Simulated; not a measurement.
# Stack of 1T-BiTeI under honeycomb PbTe, shifted by a third of the diagonal in a perpendicular field

What dipole does a perpendicular field induce in the stack of 1T-BiTeI under honeycomb PbTe, shifted by a third of the diagonal, and does the gap follow? A positive field points along +c.

Method: plane-wave DFT, LDA, built-in PAW, in the first sound run; inputs show where later runs differ.

**1. The starting structure**

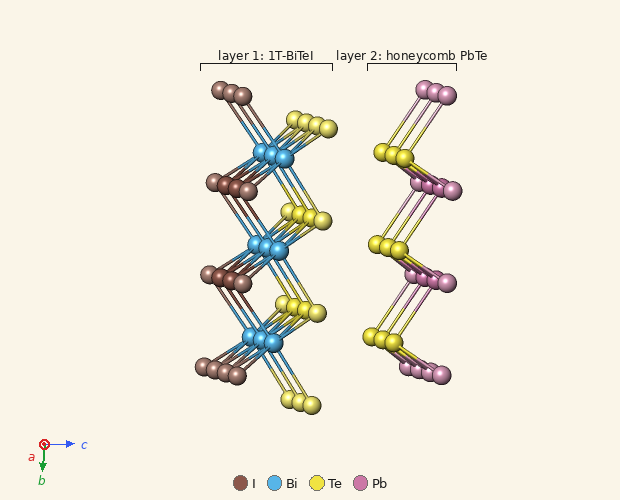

The cell as given, from the side, with the c axis across the page (iodine brown, bismuth blue, tellurium yellow, lead pink). 2×2×1 cells are drawn. Some periodic images of atoms are drawn too.

The cell holds 5 atoms: 1 I, 1 Bi, 2 Te and 1 Pb. Its edges and angles: a = 4.334 Å, b = 4.334 Å, c = 26.226 Å, α = 90.0°, β = 90.0°, γ = 120.0°. Regions: layer 1: 1T-BiTeI, 3 atoms (1 I, 1 Bi and 1 Te); layer 2: honeycomb PbTe, 2 atoms (1 Te and 1 Pb). Vacuum lies along c.

**2. Relaxing the slab**

The starting cell is a guess, so the in-plane lattice and the atoms are relaxed first, with the slab cut off from its images along the normal. The program lengthens the vector along the normal by itself, so c and the volume that it reports differ from the typed ones.

input.yaml reads:

```yaml
crystal:
  lattice:
    - [4.333625, 0.0, 0.0]
    - [-2.1668125, 3.7530293405, 0.0]
    - [0.0, 0.0, 26.2256481386]
  atoms:
    - { symbol: I, position: [0.6666666667, 0.3333333333, 0.3431755033] }
    - { symbol: Bi, position: [0.0, 0.0, 0.4074279697] }
    - { symbol: Te, position: [0.3333333333, 0.6666666667, 0.4661714393] }
    - { symbol: Te, position: [0.0, 0.0, 0.5920024572] }
    - { symbol: Pb, position: [0.6666666667, 0.3333333333, 0.6568244967] }
  periodic: [true, true, false]
kpoints:
  mp_grid: { grid: [12, 12, 1] }
hamiltonian:
  xc: lda
scf:
  occupations: { method: fermi_dirac, width: 0.05 }
  convergence: { dr2_threshold: 1.0e-09 }
relax:
  f_tol: 0.004
  max_steps: 90
  cell: {}
output:
  write_potential: true
  write_density: true
  volumetric_format: npy
```

Started as:

```
$ dft run input.yaml --threads 4 --pin off --max-ram 6144MiB --backend cpu --events-out ev --progress --plain --runs-dir out
```

Numbers of over 12 decimals in the logs are rounded to 6 here.

Output:

```text
Warning: crystal.periodic: the lattice vector that does not repeat stood 0.000° off the slab's normal, 26.226 Å along it as the deck builds it. The run solves the slab on a vector along the normal, 40.251 Å long, with every atom where it was (on the deck's vector they left 18.00 Å outside them, and the widest stretch free of ions among them is 3.30 Å). A fractional position that the run reports is one of the run's ce [...]
Warning: relax.cell: scf.convergence.dr2_threshold = 1e-9 eV is looser than the 1.50523407465e-10 eV advised for a relaxation that steers and ends on the stress (1e-10 eV for each atom of the cell: 5, times the square of relax.cell.stress_2d_tol = 0.05 N/m over 18.2 Å (the atoms' height at the walk's start and 5 Å past either face), 2.743e-2 GPa, over a crystal's default 0.05). What an SCF threshold leaves in a stress goes as its square root, and in the free energy as the threshold itself, and one threshold admits the most on a small cell: [figures from the program's tests cut] Set scf.convergence.dr2_threshold to 1.50523407465e-10 eV or tighter. [rest of the remark cut]
crystal.periodic: the lattice vector that does not repeat stood 0.000° off the slab's normal, 26.226 Å along it as the deck builds it. The run solves the slab on a vector along the normal, 40.251 Å long, with every atom where it was (on the deck's vector they left 18.00 Å outside them, and the widest stretch free of ions among them is 3.30 Å). A fractional position that the run reports is one of the run's cell, which [...]
Engine: dft, x86_64-unknown-linux-gnu
Pseudopotentials: kind: paw
Pseudopotential: I, paw, valence charge 17, recommended cutoff 420 eV (normal), I.paw
Pseudopotential: Bi, paw, valence charge 15, recommended cutoff 420 eV (normal), Bi.paw
Pseudopotential: Te, paw, valence charge 16, recommended cutoff 420 eV (normal), Te.paw
Pseudopotential: Pb, paw, valence charge 14, recommended cutoff 420 eV (normal), Pb.paw
Functional definition: SPW92
  exchange = slater_x
  correlation = pw_c
Crystal: 5 atoms, lattice volume = 654.656 Å³
Basis set: ecut = 420 eV, 12849 PW (Γ)
Bands: 47, of which v1, the nominal top of the filled ones, is band 39 counted from 1 (38 counted from 0)
Symmetry: 6 space group operations
Space group: P3m1 (ITA 156), of the structure as read, at distance tolerance 8.7e-5 Å
k-points: 19 of 144 (time reversal used)
Non-local potential: I, projectors of the file, l = 0: 2, l = 1: 2, l = 2: 2, l = 3: 2
Non-local potential: Bi, projectors of the file, l = 0: 2, l = 1: 2, l = 2: 2, l = 3: 2
Non-local potential: Te, projectors of the file, l = 0: 2, l = 1: 2, l = 2: 2, l = 3: 2
Non-local potential: Pb, projectors of the file, l = 0: 2, l = 1: 2, l = 2: 2, l = 3: 2
PAW form: soft (Blöchl's): semilocal exchange-correlation on the pseudo side does not see the compensation charge
PAW frozen core: I, regenerated for the run's functional, and the local potential with it (the file was generated under x = pbe(κ = 0.804, μ = 0.219515), c = pbe(β = 0.066725))
PAW frozen core: Bi, regenerated for the run's functional, and the local potential with it (the file was generated under x = pbe(κ = 0.804, μ = 0.219515), c = pbe(β = 0.066725))
PAW frozen core: Te, regenerated for the run's functional, and the local potential with it (the file was generated under x = pbe(κ = 0.804, μ = 0.219515), c = pbe(β = 0.066725))
PAW frozen core: Pb, regenerated for the run's functional, and the local potential with it (the file was generated under x = pbe(κ = 0.804, μ = 0.219515), c = pbe(β = 0.066725))
PAW one-centre angular grid: I, 590 points (default); XC on 64 Gauss nodes
PAW one-centre angular grid: Bi, 590 points (default); XC on 64 Gauss nodes
PAW one-centre angular grid: Te, 590 points (default); XC on 64 Gauss nodes
PAW one-centre angular grid: Pb, 590 points (default); XC on 64 Gauss nodes
Initial density: superposition of atomic densities (neutral atoms: chi_scale 0, normalization atom), corrected by the library's trained network
Initial wavefunctions: pseudopotential atomic-orbital guess
Functional: x = slater, c = lda
SCF iter   1: F=—  HF=-44699.098952 eV  |F-HF|=—  |Δ(HF+E_count)|=         —  Δρ=2.48e-3  dr2=1.22e-1  ethr=1.77e-3  ⟨swp⟩=19.0  Hψ=6081  notcnv=0  defer=1
preconditioner: auto → Resta (q_TF=auto, 1.914 Å⁻¹)  ε∞=1.8  [insulator: Δε(μ)=0.584 eV  Ē_g=8.486 eV  σ=0.050 eV  W_gap=0.99  n_scr=90 (ndim 8)  ℏωp=7.7 eV  f_vac=0.702  D(μ)=0.00/eV (n_scr^D=0)  ε∞_Penn≈1.8  vacuum switching on, ρ_ref=5.2e-3 e/Å³]
SCF iter   2: F=—  HF=-44699.118932 eV  |F-HF|=—  |Δ(HF+E_count)|=   2.00e-2  Δρ=2.20e-3  dr2=4.62e-1  ethr=1.57e-4  ⟨swp⟩=4.8  Hψ=1900  notcnv=0  defer=31
SCF iter   3: F=—  HF=-44699.086119 eV  |F-HF|=—  |Δ(HF+E_count)|=   3.28e-2  Δρ=1.02e-3  dr2=6.07e-2  ethr=1.57e-4  ⟨swp⟩=4.4  Hψ=1301  notcnv=0  defer=31
SCF iter   4: F=—  HF=-44699.081802 eV  |F-HF|=—  |Δ(HF+E_count)|=   4.32e-3  Δρ=4.40e-4  dr2=5.10e-3  ethr=7.78e-5  ⟨swp⟩=2.6  Hψ=1255  notcnv=0  defer=36
SCF iter   5: F=—  HF=-44699.081558 eV  |F-HF|=—  |Δ(HF+E_count)|=   2.44e-4  Δρ=2.25e-4  dr2=2.21e-3  ethr=6.54e-6  ⟨swp⟩=2.5  Hψ=1140  notcnv=0  defer=36
SCF iter   6: F=—  HF=-44699.081376 eV  |F-HF|=—  |Δ(HF+E_count)|=   1.81e-4  Δρ=9.06e-5  dr2=5.30e-5  ethr=2.83e-6  ⟨swp⟩=2.3  Hψ=1051  notcnv=0  defer=36
SCF iter   7: F=—  HF=-44699.081378 eV  |F-HF|=—  |Δ(HF+E_count)|=   1.98e-6  Δρ=2.21e-5  dr2=6.79e-6  ethr=6.80e-8  ⟨swp⟩=3.7  Hψ=2070  notcnv=0  defer=36
SCF iter   8: F=—  HF=-44699.081509 eV  |F-HF|=—  |Δ(HF+E_count)|=   1.31e-4  Δρ=6.17e-6  dr2=3.74e-7  ethr=8.70e-9  ⟨swp⟩=2.3  Hψ=1122  notcnv=0  defer=36
SCF iter   9: F=—  HF=-44699.081510 eV  |F-HF|=—  |Δ(HF+E_count)|=   1.00e-6  Δρ=2.27e-6  dr2=4.32e-8  ethr=4.80e-10  ⟨swp⟩=3.8  Hψ=1917  notcnv=0  defer=36
SCF iter  10: F=—  HF=-44699.081510 eV  |F-HF|=—  |Δ(HF+E_count)|=   2.76e-8  Δρ=5.02e-7  dr2=2.59e-9  ethr=5.54e-11  ⟨swp⟩=2.8  Hψ=1689  notcnv=0  defer=36
SCF iter  11: F=-44699.081510 eV  HF=-44699.081510 eV  |F-HF|=0.00e0  |Δ(HF+E_count)|=  5.31e-10  Δρ=1.53e-7  dr2=2.23e-10  ethr=1.28e-12  ⟨swp⟩=11.7  Hψ=6547  notcnv=0
SCF 1 converged in 11 iterations: F = -44699.081510 eV  dr2 = 2.23e-10
  greatest PAW one-centre occupation: 1.000 electrons in one spin orbital (limit 2), on the I atom at site 0 (counted from 0), in its partial waves of l = 2
[...]
SCF 3 converged in 11 iterations: F = -44699.458918 eV  dr2 = 7.43e-10
relax step   3: F+E_penalty+E_count = -44699.45891801 eV  Δ(F+E_penalty+E_count) = -1.990e-2 eV  max|allowed force component| = 3.106e-1 eV/Å  Δτ_max = 0.1017 Å  P = -1.491 N/m  Ω = 654.929 Å³  energy of the carried Pulay correction = -1.374e-5 eV  fix = [c, alpha, beta]  reactions: c -0.000 N/m  (11 SCF iters, accepted)
[...]
relax step   4: F+E_penalty+E_count = -44699.49930331 eV  Δ(F+E_penalty+E_count) = -4.039e-2 eV  max|allowed force component| = 1.286e-1 eV/Å  Δτ_max = 0.1946 Å  P = -0.467 N/m  Ω = 640.183 Å³  energy of the carried Pulay correction = +7.412e-4 eV  fix = [c, alpha, beta]  reactions: c -0.000 N/m  (11 SCF iters, accepted)
[...]
relax step   5: F+E_penalty+E_count = -44699.50483737 eV  Δ(F+E_penalty+E_count) = -5.534e-3 eV  max|allowed force component| = 4.810e-2 eV/Å  Δτ_max = 0.0722 Å  P = -0.282 N/m  Ω = 636.601 Å³  energy of the carried Pulay correction = +9.289e-4 eV  fix = [c, alpha, beta]  reactions: c -0.000 N/m  (11 SCF iters, accepted)
[...]
relax step   6: F+E_penalty+E_count = -44699.50620113 eV  Δ(F+E_penalty+E_count) = -1.364e-3 eV  max|allowed force component| = 1.807e-2 eV/Å  Δτ_max = 0.0105 Å  P = -0.030 N/m  Ω = 632.414 Å³  energy of the carried Pulay correction = +1.151e-3 eV  fix = [c, alpha, beta]  reactions: c -0.000 N/m  (9 SCF iters, accepted)
[...]
relax step   7: F+E_penalty+E_count = -44699.50634752 eV  Δ(F+E_penalty+E_count) = -1.464e-4 eV  max|allowed force component| = 5.381e-3 eV/Å  Δτ_max = 0.0052 Å  P = -0.010 N/m  Ω = 631.235 Å³  energy of the carried Pulay correction = +1.214e-3 eV  fix = [c, alpha, beta]  reactions: c -0.000 N/m  (8 SCF iters, accepted)
[...]
relax step   8: F+E_penalty+E_count = -44699.50635234 eV  Δ(F+E_penalty+E_count) = -4.819e-6 eV  max|allowed force component| = 1.061e-4 eV/Å  Δτ_max = 0.0005 Å  P = -0.000 N/m  Ω = 631.192 Å³  energy of the carried Pulay correction = +1.216e-3 eV  fix = [c, alpha, beta]  reactions: c -0.000 N/m  (6 SCF iters, accepted)
Initial wavefunctions: pseudopotential atomic-orbital guess (no wavefunctions were taken with the density)
iter 1 solved again at ethr=7.17e-6 eV; its pass at ethr=3.10e-3 eV (dr2=5.59e-3 eV) is discarded
SCF iter   1: F=—  HF=-44699.505410 eV  |F-HF|=—  |Δ(HF+E_count)|=         —  Δρ=2.33e-5  dr2=7.71e-7  ethr=7.17e-6  ⟨swp⟩=4.2  Hψ=8211  notcnv=0
eigensolver tolerance schedule: the retry pair's looser diagonalisation over-reported the residual by 7244.81 of it (diagonalisation noise at an unbounded share of the residual, at the tolerance the schedule requests for it); recorded, not acted on — ethr = c·dr2/N_el stays at c = 1.0e-1
SCF iter   2: F=—  HF=-44699.505193 eV  |F-HF|=—  |Δ(HF+E_count)|=   2.16e-4  Δρ=1.12e-5  dr2=3.12e-7  ethr=9.89e-10  ⟨swp⟩=5.9  Hψ=3334  notcnv=0
SCF iter   3: F=—  HF=-44699.505193 eV  |F-HF|=—  |Δ(HF+E_count)|=   1.07e-7  Δρ=5.91e-6  dr2=1.83e-6  ethr=4.00e-10  ⟨swp⟩=2.3  Hψ=1255  notcnv=0  recentre
SCF iter   4: F=—  HF=-44699.505193 eV  |F-HF|=—  |Δ(HF+E_count)|=   8.52e-8  Δρ=3.84e-6  dr2=4.78e-7  ethr=4.00e-10  ⟨swp⟩=2.6  Hψ=1093  notcnv=0
SCF iter   5: F=—  HF=-44699.505193 eV  |F-HF|=—  |Δ(HF+E_count)|=   2.62e-8  Δρ=7.45e-7  dr2=1.11e-8  ethr=4.00e-10  ⟨swp⟩=1.8  Hψ=963  notcnv=0
SCF iter   6: F=—  HF=-44699.505193 eV  |F-HF|=—  |Δ(HF+E_count)|=   1.38e-9  Δρ=4.20e-7  dr2=1.38e-9  ethr=1.43e-11  ⟨swp⟩=2.7  Hψ=1267  notcnv=0
SCF iter   7: F=-44699.505193 eV  HF=-44699.505193 eV  |F-HF|=1.16e-10  |Δ(HF+E_count)|=  1.31e-10  Δρ=1.66e-7  dr2=1.52e-10  ethr=1.28e-12  ⟨swp⟩=16.4  Hψ=7002  notcnv=0
SCF 9 converged in 7 iterations: F = -44699.505193 eV  dr2 = 1.52e-10
relax step   9: F+E_penalty+E_count = -44699.50519332 eV  Δ(F+E_penalty+E_count) = +1.159e-3 eV  max|allowed force component| = 9.656e-5 eV/Å  Δτ_max = 0.0000 Å  P = -0.004 N/m  Ω = 631.192 Å³  fix = [c, alpha, beta]  reactions: c -0.000 N/m  stress off target by 3.58e-3 N/m on what of the cell is left free  SCF on the basis re-selected at this cell (its energy is not comparable with the rows above)  (7 SCF iters)
basis re-selected at this cell: Δ(F+E_penalty+E_count) = +1.159e-3 eV, ΔP = -0.003 N/m vs the last step (what re-selecting the basis moved, of the pressure what is left beyond the Pulay correction that the steps carried, after the strain that the cell walked since its last selection, with what the two solves' SCF thresholds leave and, on support functions, any second-order correction that the steps lacked; it is no m [...]
WARN: The output density's exchange-correlation potential varies sharply where the density is thin. Do not read a vacuum level from v_tot or v_xc, or from such a field of the output density. On a cell that repeats whose density bears no net charge and no dipole along the vacuum's axis use v_es (v_loc + v_h of the components); under efield.dipole_correction with no amplitude use v_es + v_field, which holds any externa [...]
SCF converged after 7 iterations
Free energy (F): -44699.505193 eV
Harris-Foulkes:  -44699.505193 eV  (|F-HF|=1.16e-10)
Internal energy: -44699.505190 eV  (E = F + TS)
E sigma→0 (E₀):  -44699.505192 eV
Entropy (-TS):   -0.000003 eV (-0.001 meV/atom)
Fermi energy:    -4.229512 eV
--- Per-component energies (eV) ---
  E_band       = -2090.261190
  E_kinetic    = 1146.039437
  E_local      = -237985.449214  (includes V_loc(G=0)·N_el)
  E_nonlocal   = 223.597591
  E_hartree    = 118475.980159
  E_xc         = -745.286485
  E_vxc        = -617.178281  (∫ρ·V_xc dr)
  E_paw        = -34134.382426  (= ΣΔE_a)
  E_vpaw       = -1809.229302  (= ΣTr[D̂ρ^β])
  E_aug_tail   = -0.000797  (compensation charges beyond the density's cutoff)
  E_ewald      = 108317.940607
  E_core_change = 2.055939  (= ΣΔE_core)
  E_smearing   = -0.000003  (= −TS)
  E_closure    = -0.000000  (closes the sum)
  Σ components = -44699.505193   (vs F -44699.505193, Δ=0.00e0)
--- Forces (eV/Å), atoms counted from 1 ---
  atom   1  I      0.00000000    -0.00000000    -0.00006450
  atom   2  Bi     0.00000000    -0.00000000    -0.00014888
  atom   3  Te    -0.00000000     0.00000000     0.00003481
  atom   4  Te    -0.00000000    -0.00000000    -0.00001111
  atom   5  Pb    -0.00000000     0.00000000    -0.00007192
  max |Σ_I F_I| component: 2.62e-4 eV/Å
--- 2D stress c σ (N/m, compression-positive) ---
       -0.003579      -0.000000       0.000000
       -0.000000      -0.003579       0.000000
        0.000000       0.000000      -0.000000
  P = ½ c Tr σ = -0.0036 N/m
--- Band table (eV; the first three rows and the last of 19) ---
  k-point 0: bands = [... 35 lower, -5.8132, -5.4054, -5.4054, -4.7304, -3.7970, -3.3840, -3.0860, -3.0860, ... 4 higher]
  k-point 1: bands = [... 35 lower, -5.8514, -5.5688, -5.4792, -4.7534, -3.4766, -3.3110, -2.9690, -2.9084, ... 4 higher]
  k-point 2: bands = [... 35 lower, -6.0056, -5.6402, -5.4716, -5.1423, -3.3722, -3.1139, -2.7089, -2.3779, ... 4 higher]
  k-point 18: bands = [... 35 lower, -7.0570, -6.6187, -6.3907, -5.7666, -3.3259, -2.7599, -2.0286, -1.7974, ... 4 higher]
  the weakly bound empty levels are not read free of the cell's end (no_gap_told)
--- Relaxed structure (8 steps of the walk, 8 accepted, 1 SCFs on fresh bases) ---
  F+E_penalty+E_count = -44699.50519332 eV   max|allowed force component| = 9.656e-5 eV/Å   (the final SCF, on the basis selected at the relaxed cell)
  cell:  # Å, volume = 631.1922 Å³
    - [4.255255, 0, 0]
    - [-2.127627, 3.685159, 0]
    - [0, 0, 40.251296]
  atoms:
    - { symbol: I, position: [0.666667, 0.333333, 0.218035] }
    - { symbol: Bi, position: [-2.953811328428294e-17, 1.9956880827189397e-17, 0.269120] }
    - { symbol: Te, position: [0.333333, 0.666667, 0.312263] }
    - { symbol: Te, position: [-2.3064484091978116e-17, 1.7367429150267472e-17, 0.382855] }
    - { symbol: Pb, position: [0.666667, 0.333333, 0.424185] }
```

Run time: 3.6 min. Hardware: 4 threads of AMD EPYC 7R43, shared host; peak memory 1.3 GiB.

The steps of the relaxation:

```
step  energy less that of the first step (eV)  largest force component (eV/Å)  volume (Å³)
   1                                   0.0000                          1.6468       654.66
   2                                  -0.3575                          0.3748       656.85
   3                                  -0.3774                          0.3106       654.93
   4                                  -0.4178                          0.1286       640.18
   5                                  -0.4233                          0.0481       636.60
   6                                  -0.4247                          0.0181       632.41
   7                                  -0.4248                          0.0054       631.24
   8                                  -0.4248                          0.0001       631.19
  9*                                  -0.4237                          0.0001       631.19
```

Relaxation steps marked * repeat the geometry before them on a plane-wave basis chosen anew for their cell, so energy and pressure can jump there.

The run keeps the 6 symmetry operations that it works with, so distortions that break them were not tested.

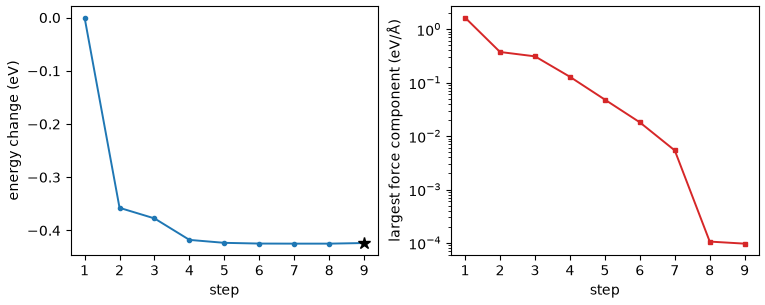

Energy and largest force along the relaxation. Stars mark steps on a basis chosen anew.

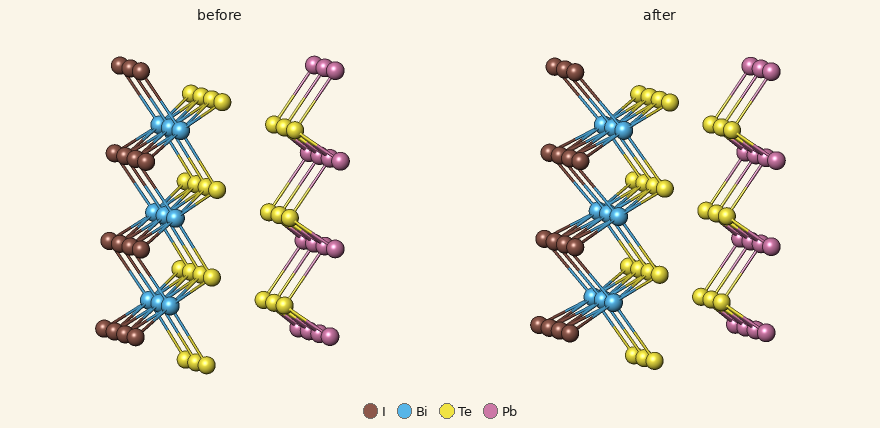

The structure before and after the relaxation, drawn at the same scale.

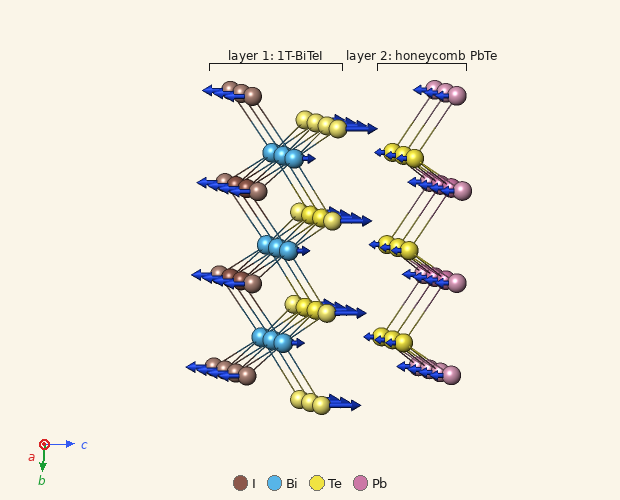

Displacements in the relaxation, exaggerated, measured against the changing cell; the longest in the cell stands for 0.34 Å. 2×2×1 cells are drawn. Some periodic images of atoms are drawn too.

```csv
cell as run,before,after,change
a (Å),4.334,4.255,-1.8 %
b (Å),4.334,4.255,-1.8 %
```

The atoms that moved most (Å, along periodic axes as changes of fractional coordinates times the final cell, across vacuum about the mean position):

```
atom     dx     dy      dz  length
 Te3  0.000  0.000   0.343   0.343
  I1  0.000  0.000  -0.224   0.224
 Pb5  0.000  0.000  -0.152   0.152
 Bi2  0.000  0.000   0.147   0.147
 Te4  0.000  0.000  -0.115   0.115
```

The relaxed structure:

```xyz
5
Lattice="4.2553 0.0000 0.0000 -2.1276 3.6852 0.0000 0.0000 0.0000 40.2513" Properties=species:S:1:pos:R:3
I     2.1276    1.2284    8.7762
Bi    0.0000    0.0000   10.8324
Te    0.0000    2.4568   12.5690
Te    0.0000    0.0000   15.4104
Pb    2.1276    1.2284   17.0740
```

The lattice constant a goes from 4.334 to 4.255 Å.

(Part 1 of 4 ends here.)

[Logs are printed without paths, hosts, clocks, repeated set-up lines and the standing remarks that a program may print on its own settings, such as how far it seeks lower states.]

[Hosts, paths, dates, database ids (printed as entryN), source tags and the programs' standing remarks are cut or masked in the printed files.]

[Maps of the electrostatic potential energy from the program leave out the sawtooth potential of an applied field or a dipole correction, so their vacuum need not be flat; planar profiles and work functions include it.]
